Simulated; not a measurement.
Ligand exchange: C3H7ClMg + C2H2F2 → C3H7FMg + C2H2ClF

Species: C3H7ClMg `C[CH](C)[Mg][Cl]`, singlet; C2H2F2 (vinylidene fluoride) `C=C(F)F`, singlet; C3H7FMg `C[CH](C)[Mg][F]`, singlet; C2H2ClF (fluorochloroethylene) `C=C(F)Cl`, singlet. The partners trade Cl for F: Mg–Cl and C–F bonds give way to Mg–F and C–Cl.

Shapes, held fixed at every level: PBE0-D4/def2-TZVP. Programs: an electronic-structure code. The zero-point and thermal change to 298 K, harmonic and unscaled (PBE0-D4/def2-TZVP), is -2.5 kJ/mol.

```json
{"level": "SPW92/def2-TZVPP", "kind": "LDA", "ΔH(298 K) (kJ/mol)": "+27.4", "less CCSD(T)/def2-TZVPP": "+1.6"}
{"level": "PBE-D4/def2-TZVPP", "kind": "GGA", "ΔH(298 K) (kJ/mol)": "+19.9", "less CCSD(T)/def2-TZVPP": "-5.9"}
{"level": "PBE0-D4/def2-TZVPP", "kind": "global hybrid", "ΔH(298 K) (kJ/mol)": "+30.6", "less CCSD(T)/def2-TZVPP": "+4.8"}
{"level": "r2SCAN0-D4/def2-TZVPP", "kind": "global hybrid", "ΔH(298 K) (kJ/mol)": "+36.6", "less CCSD(T)/def2-TZVPP": "+10.8"}
{"level": "MP2/def2-SVP", "kind": "perturbation theory", "ΔH(298 K) (kJ/mol)": "+28.4", "less CCSD(T)/def2-TZVPP": "+2.6"}
{"level": "CCSD(T)/def2-SVP", "kind": "coupled cluster or CI", "ΔH(298 K) (kJ/mol)": "+35.1", "less CCSD(T)/def2-TZVPP": "+9.3"}
{"level": "CCSD/def2-SVP", "kind": "coupled cluster or CI", "ΔH(298 K) (kJ/mol)": "+37.1", "less CCSD(T)/def2-TZVPP": "+11.3"}
{"level": "CCSD(T)/def2-TZVPP", "kind": "coupled cluster or CI", "ΔH(298 K) (kJ/mol)": "+25.8", "less CCSD(T)/def2-TZVPP": "0.0"}
```

The highest level, CCSD(T)/def2-TZVPP, gives ΔH(298 K) = +25.8 kJ/mol; the levels span +19.9 to +37.1. The column of differences is taken from that level and isn't an error. No measured value is set beside it here. Outer-core shells of Mg are correlated, in sets that cover them unevenly.

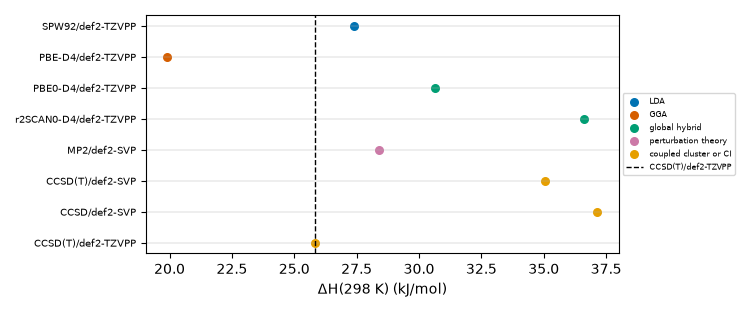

The values of the table, level by level.

Run times: 28 timed runs behind this (inputs of 6 to 12 atoms) needed 1.1 s to 4.7 min of wall time each (median 3.4 s), on 2 to 4 threads of Arm Neoverse V1 or Arm Neoverse V2 (where recorded). For example: PBE-D4/def2-TZVPP single point (4 runs), 2.4 to 2.6 s each; r2SCAN0-D4/def2-TZVPP single point (4 runs), 3.7 to 6 s each; CCSD(T)/def2-SVP single point (4 runs), 2.4 to 9.5 s each; CCSD(T)/def2-TZVPP single point (4 runs), 21 s to 4.7 min each. The times give a sense of scale, and aren't a controlled comparison. Some hosts were shared with other jobs. The program was a development build.
